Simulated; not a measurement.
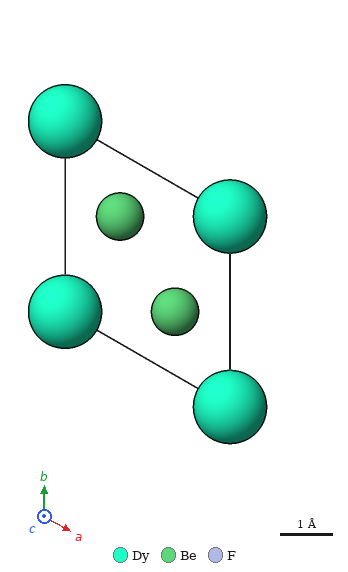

This is the input geometry for a relaxation of a crystal of DyBe2F2 (a generated structure, set up in P-6m2) (coarse preliminary run). Style: ball-and-stick. Shown: the cell of the calculation, along the c axis.

Level of theory: DFT PBE, scalar-relativistic, plane waves, PAW; 4f electrons in the core of a trivalent norm-conserving potential.

Input
```yaml
crystal:
  lattice:
    - [3.67152463, 0.0, 0.0]
    - [-1.83576231, 3.1796336, 0.0]
    - [0.0, 0.0, 6.15855612]
  atoms:
    - { symbol: Dy, position: [0.0, 0.0, 0.0] }
    - { symbol: Be, position: [0.66666667, 0.33333333, 0.0] }
    - { symbol: Be, position: [0.33333333, 0.66666667, 0.5] }
    - { symbol: F, position: [0.0, 0.0, 0.63964309] }
    - { symbol: F, position: [0.0, 0.0, 0.36035691] }
basis:
  ecutwfc: 630
kpoints:
  mp_grid: { grid: [6, 6, 4] }
hamiltonian:
  xc: pbe
  pseudopotentials:
    kind: paw
    paw: { Dy: "pseudopotentials/pbe/nc/lanthanide_3plus/Dy.nc.paw" }
scf:
  occupations: { method: gaussian, width: 0.1 }
  lower_state_search: "off"
output:
  forces: true
  stress: true
  eigenvalues: true
relax:
  adjacent_minimum: "off"
  f_tol: 0.04
  max_steps: 70
  cell: { stress_tol: 0.4 }
```

Run as
```bash
dft run input.yaml --threads 1 --pin off --max-ram 2560MiB --backend cpu --events-out ev --progress --plain --runs-dir out
```

**Predict the outcome.**

The largest moves relative to the cell, 0.35 Å, are those of F4 and F5. F4 goes along +c. Be and Dy stay in place. Cell: a = b 3.672 → 4.849 Å (+32.1 %), c 6.159 → 6.641 Å (+7.8 %). Volume +88.1 %. Among the contacts that change: Dy1–Be2 2.120 → 2.800 Å, Dy1–F4 2.219 → 2.045 Å. The space group stays P-6m2 (No. 187). After 9 accepted moves (11 points after the start) the energy has fallen by 4.356 eV per cell of the calculation. Largest force component: 8.6 eV/Å at the start, 0.00037 eV/Å at the end. The pressure goes from 26.71 to 0.18 GPa. At 2 points the geometry stayed and the basis and grid were re-selected for the new cell (energy shift of 0.226 eV per cell of the calculation at most each time).

History of the run:

| step | E − E(0), meV/atom | largest force component, eV/Å | pressure, GPa | volume, Å³/atom | note |
| --- | --- | --- | --- | --- | --- |
| 0 | 0.00 | 8.6232 | 26.71 | 14.379 |  |
| 1 | -479.14 | 1.8678 | 12.99 | 16.425 |  |
| 2 | -634.48 | 1.2928 | 8.03 | 18.078 |  |
| 3 | -737.06 | 0.3914 | 5.17 | 19.720 |  |
| 4 | -788.92 | 0.4574 | 1.39 | 21.797 |  |
| 5 | -804.52 | 0.2985 | 1.06 | 23.289 |  |
| 6 | -806.16 | 0.0432 | -0.11 | 23.849 |  |
| 7 | -806.20 | 0.0030 | 0.00 | 23.808 |  |
| 8 | -851.41 | 0.0065 | 1.65 | 23.808 | same geometry, new basis |
| 9 | -866.45 | 0.0141 | 0.69 | 25.633 |  |
| 10 | -869.62 | 0.0010 | 0.13 | 27.046 |  |
| 11 | -871.15 | 0.0004 | 0.18 | 27.046 | same geometry, new basis |

Final geometry:

```
CELL_PARAMETERS angstrom
4.84912 0.00000 0.00000
-2.42456 4.19946 0.00000
0.00000 0.00000 6.64073
ATOMIC_POSITIONS crystal
Dy 0.00000 0.00000 0.00000
Be 0.66667 0.33333 0.00000
Be 0.33333 0.66667 0.50000
F 0.00000 0.00000 0.69199
F 0.00000 0.00000 0.30801
```

After the run, drawn alike:

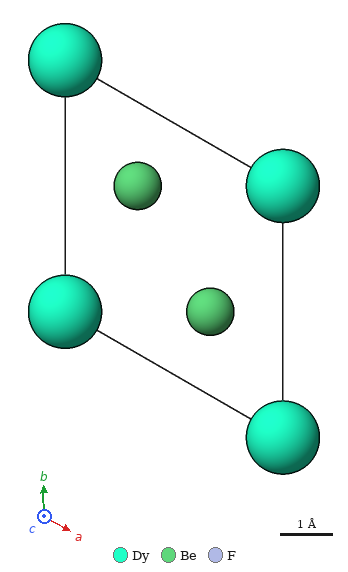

Limits of the set-up: layers or molecules are held without a dispersion correction, so their spacing is unreliable.

The PBE cell relaxation behind this (5 atoms in its input) took 91 s of wall time on one thread of Arm Neoverse V2, with a peak memory of 0.41 GiB. The host was shared with other jobs. The program was a development build.
